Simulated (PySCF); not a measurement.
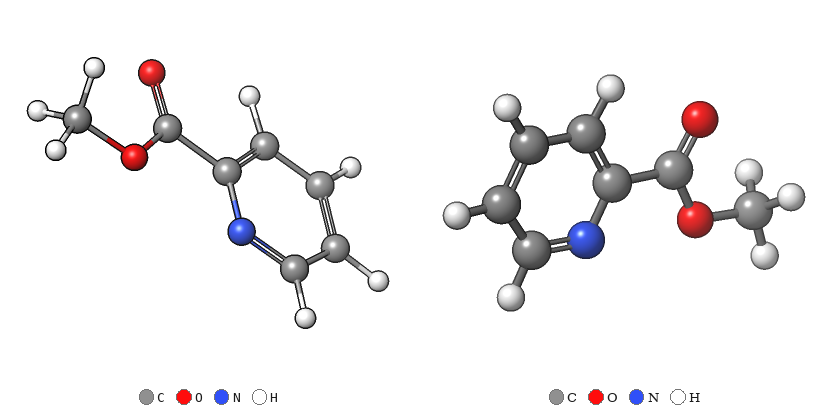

Two views of one molecule.

The computed structure is the end point of a PBE0-D3(BJ)/def2-SVP optimisation. No frequency run is at hand to confirm it as a minimum.

Identify the structure.

Formula C₇H₇NO₂. SMILES: `COC(=O)c1ccccn1`. Independent rings (smallest set): 1 of 6 members, 1 of them aromatic. Among its groups: ester. Coordination: 1 C tetrahedral; 1 O bent; 6 C trigonal planar; 1 N bent.

More results for the same structure follow; atom numbers are the same in all pictures, views and colours differ.

## Shape

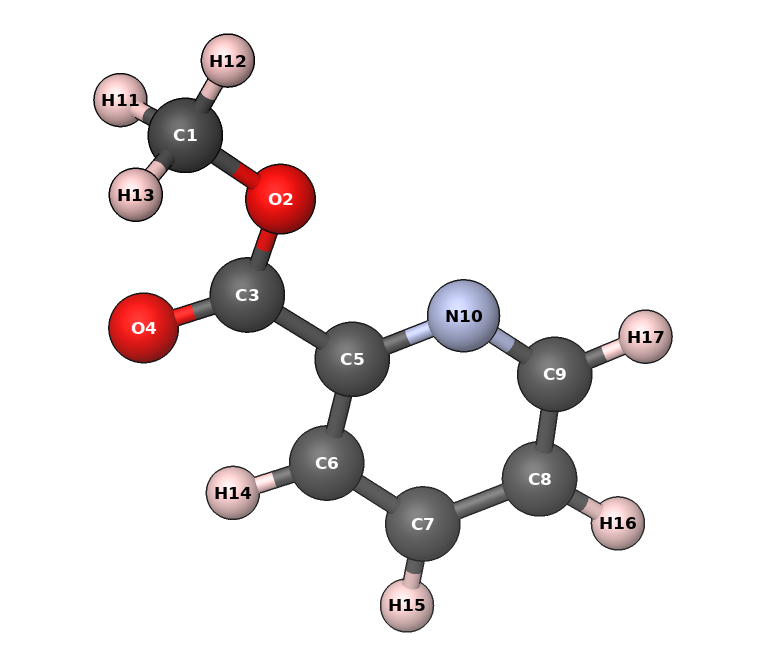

The atoms are numbered. No frequency run is at hand to confirm it as a minimum.

Estimate the angles O2–C1–H11, O2–C3–C5, C3–C5–N10, O4–C3–C5, C5–C6–C7, C5–C6–H14, C7–C6–H14, C7–C8–C9, C7–C8–H16, C8–C7–H15, C8–C9–N10, N10–C9–H17.

```csv
angle,degrees
O2–C1–H11,110.9
O2–C3–C5,113.1
C3–C5–N10,119.0
O4–C3–C5,123.0
C5–C6–C7,118.2
C5–C6–H14,119.0
C7–C6–H14,122.7
C7–C8–C9,118.5
C7–C8–H16,121.3
C8–C7–H15,120.8
C8–C9–N10,123.4
N10–C9–H17,116.4
```

## Quadrupole coupling

No frequency run is at hand to confirm it as a minimum. Electric field gradients from the ground-state density, PBE0/pcSseg-1 in benzene (IEF-PCM) (PySCF 2.14.0), non-relativistic apart from any core potentials.

Give the largest field-gradient component, the quadrupole coupling constant and the asymmetry for 17O at O2 (Q = −25.6 mb), 17O at O4 (Q = −25.6 mb), 14N at N10 (Q = 20.44 mb), 2H at H11 (Q = 2.86 mb), 2H at H12 (Q = 2.86 mb).

| atom | V_zz (a.u.) | e²qQ/h (MHz) | η |
| --- | --- | --- | --- |
| O2 | 1.708 | −10.27 | 0.31 |
| O4 | −1.584 | 9.53 | 0.11 |
| N10 | −1.157 | −5.56 | 0.38 |
| H11 | 0.281 | 0.189 | 0.11 |
| H12 | 0.289 | 0.194 | 0.08 |

## Excitation

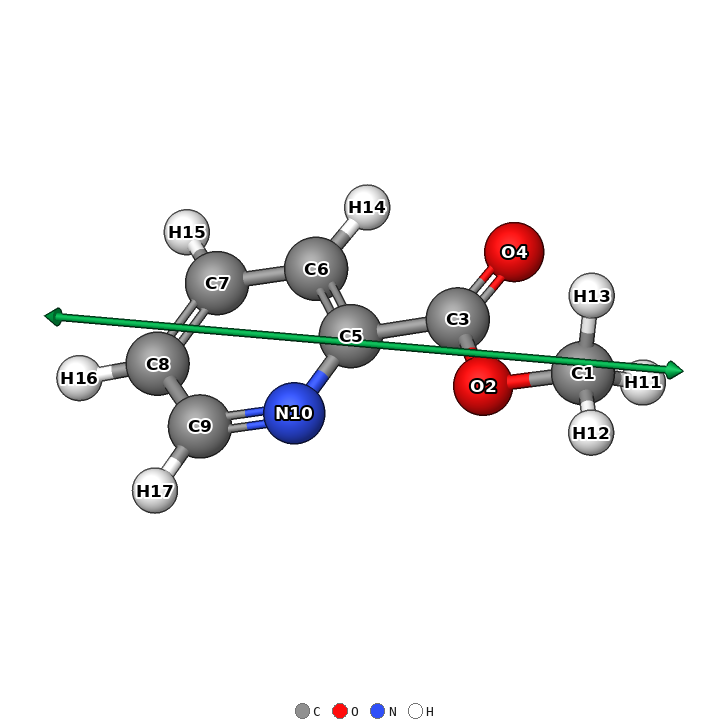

The double arrow shows the direction of the transition dipole to excited singlet state 5 (its length means nothing). No frequency run is at hand to confirm it as a minimum. Level of theory: TDDFT CAM-B3LYP/def2-SVPD, vertical, IEF-PCM benzene (non-equilibrium linear response), core orbitals frozen in the response (PySCF 2.14.0).

How is the transition polarised?

Close to the long direction C1···C8.

Give its energy, strength and character.

5.88 eV (211 nm), oscillator strength 0.16, of mixed character, with the largest part HOMO−2 → LUMO (weight 0.34); transition dipole 2.64 D.

## Ring current

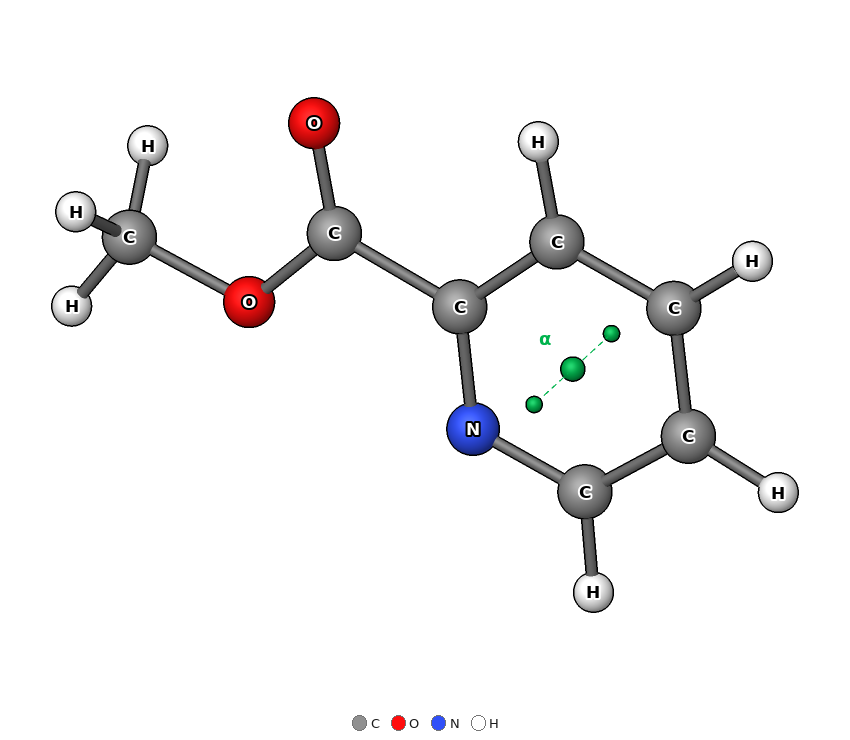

The small points mark where nucleus-independent chemical shifts (NICS) were computed: at the centre of each lettered ring and 1 Å above and below it. No frequency run is at hand to confirm it as a minimum. Method: GIAO WP04/pcSseg-1 NMR shielding, non-relativistic, IEF-PCM chloroform (PySCF 2.14.0).

Give NICS(0), NICS(1) and the out-of-plane component NICS(1)zz for each ring (means of the two sides).

| ring | members | NICS(0) | NICS(1) | NICS(1)zz |
| --- | --- | --- | --- | --- |
| α | C5N | −7.7 | −11.0 | −27.1 |

Values in ppm.

What do the values say about the ring currents?

Ring α: diatropic, as in an aromatic ring. NICS is one index among several.

Wall-clock times with 17 atoms in the input: WP04/pcSseg-1 NMR shielding, 33 s; PBE0/pcSseg-1 NMR shielding, 41 s; TDDFT CAM-B3LYP/def2-SVPD, 63 s; PBE0-D3(BJ)/def2-SVP geometry optimisation, 2.9 min. They ran on one thread of Intel Xeon Platinum 8488C. Each time covers all that its run computed. The hosts were shared with other jobs.
